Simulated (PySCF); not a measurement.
**Run report: C2N2Pb (charge +2), single-point calculation**

- system: C2N2Pb, charge +2
- method: RKS r2SCAN, Pb def2-SVP with ECP60, N def2-SVP, C def2-SVP; non-relativistic Hamiltonian with a scalar-relativistic core potential; density fitting (PySCF 2.14.0)

It belongs to a series of runs on one base structure; here: finer grid at the relaxed geometry.

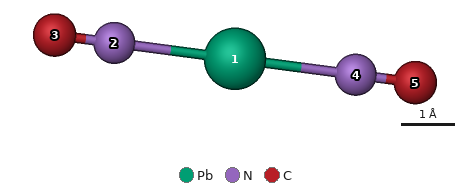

Fig. 1: The structure as given in the input (ball-and-stick view, seen at a tilt; atoms are numbered from 1 in the order of the input). Sticks mark near contacts. Bond lengths as drawn: C–N 1.18 Å and N–Pb 2.39 Å.

The input
```python
mol = gto.M(atom='''
Pb     0.00000     0.00000    -0.00000
N      0.00000     0.00000     2.39322
C     -0.00000    -0.00000     3.57606
N     -0.00000    -0.00000    -2.39322
C      0.00000     0.00000    -3.57606''',
    basis={'Pb': 'def2-SVP', 'N': 'def2-SVP', 'C': 'def2-SVP'},
    ecp={'Pb': 'def2-SVP'},
    charge=2, spin=0)
mf = dft.RKS(mol, xc='R2SCAN')
mf.grids.atom_grid = (75, 302)  # f atoms: at least (60, 302), unpruned
mf = mf.density_fit()  # Pb def2-universal-JKFIT, N def2-universal-JKFIT, C def2-universal-JKFIT
mf.conv_tol = 1e-09; mf.max_cycle = 55
mf.kernel(dm0)
```

The script is an equivalent of the set-up of the self-consistent field. The run itself was carried out by a driver, which started from the orbitals of the step before it where there was one and computed the further properties.

Machine: 2 threads of Arm Neoverse V1, 24 GiB of memory available, shared host.

Run as:
```bash
OMP_NUM_THREADS=2 python <driver script>
```

Log
```
init E= -377.406835289536
  HOMO = -0.691630898652107  LUMO = -0.6719542899001  gap/eV = 0.53543
cycle= 1 E= -377.406832081271  delta_E= 3.21e-06  |g|= 0.00345  |ddm|= 0.00569
  HOMO = -0.692032111167546  LUMO = -0.672098121731198  gap/eV = 0.54243
cycle= 2 E= -377.400813218612  delta_E= 0.00602  |g|= 0.121  |ddm|= 0.143
  HOMO = -0.691935003334585  LUMO = -0.672158273216704  gap/eV = 0.53815
cycle= 3 E= -377.4068240884  delta_E= -0.00601  |g|= 0.00663  |ddm|= 0.142
  HOMO = -0.691777662450594  LUMO = -0.672089407604661  gap/eV = 0.53574
cycle= 4 E= -377.406836516926  delta_E= -1.24e-05  |g|= 0.000554  |ddm|= 0.00658
  HOMO = -0.691749517017477  LUMO = -0.672059176881515  gap/eV = 0.53580
cycle= 5 E= -377.406836601375  delta_E= -8.44e-08  |g|= 0.000278  |ddm|= 0.000341
  HOMO = -0.691756185813455  LUMO = -0.672064791854744  gap/eV = 0.53583
cycle= 6 E= -377.40683663172  delta_E= -3.03e-08  |g|= 7.01e-05  |ddm|= 0.000293
  HOMO = -0.691756380874679  LUMO = -0.672065012674654  gap/eV = 0.53583
cycle= 7 E= -377.406836628438  delta_E= 3.28e-09  |g|= 0.000106  |ddm|= 8.02e-05
  HOMO = -0.691755778115342  LUMO = -0.672064531816847  gap/eV = 0.53583
cycle= 8 E= -377.406836633201  delta_E= -4.76e-09  |g|= 1.03e-05  |ddm|= 0.000116
  HOMO = -0.691756094178579  LUMO = -0.672064770824052  gap/eV = 0.53583
cycle= 9 E= -377.406836633243  delta_E= -4.2e-11  |g|= 5.65e-07  |ddm|= 1.27e-05
  HOMO = -0.691756004670085  LUMO = -0.672064709858779  gap/eV = 0.53583
```

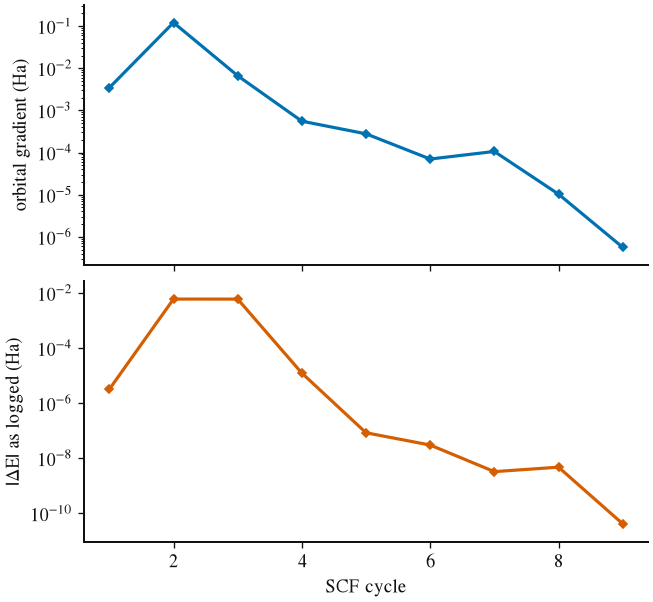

Fig. 2: Convergence of the self-consistent field: orbital gradient and size of the energy change against the SCF cycle. The residual comes down, with one marked jump up, by a factor of about 40, at step 2.

```
Extra cycle  E= -377.406836633093  delta_E= 1.51e-10  |g|= 1.92e-05  |ddm|= 2.25e-05
converged SCF energy = -377.406836633093
```

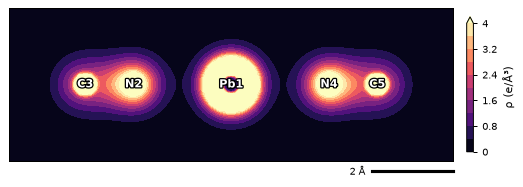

Fig. 3: Electron density on a plane that holds the molecular axis. Atoms in the plane: Pb, N and C.

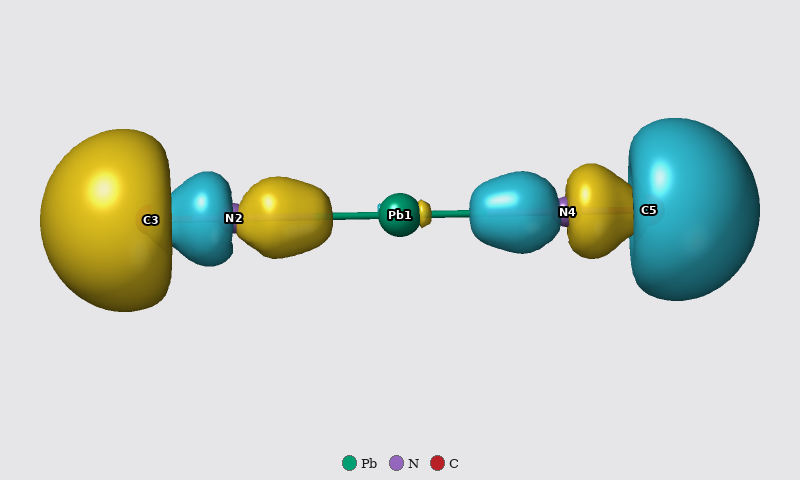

Fig. 4: The HOMO at ±0.08 Å⁻³ᐟ² (yellow and cyan are the two phases), seen from the side. By Hirshfeld shares it lies mainly on C3 (40 %) and C5 (40 %); it is of σ type; it is ungerade (odd under inversion). Its energy is −18.82 eV.

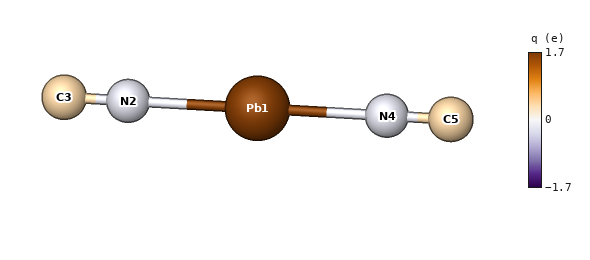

Fig. 5: Mulliken charges, as the colour of each atom (ball-and-stick view, seen at a tilt; atoms are numbered from 1 in the order of the input; Mulliken charges depend strongly on the basis). By element: Pb +1.63, N −0.20 and C +0.39 e.

Key numbers

| quantity | value |
| --- | --- |
| outcome | converged |
| total energy | −377.406837 hartree |
| HOMO | −18.82 eV |
| LUMO | −18.29 eV |
| largest force (length of the vector) | 0.010 eV/Å |
| wall time | 13 s (CPU time 26 s) |
| peak memory | 0.74 GiB |
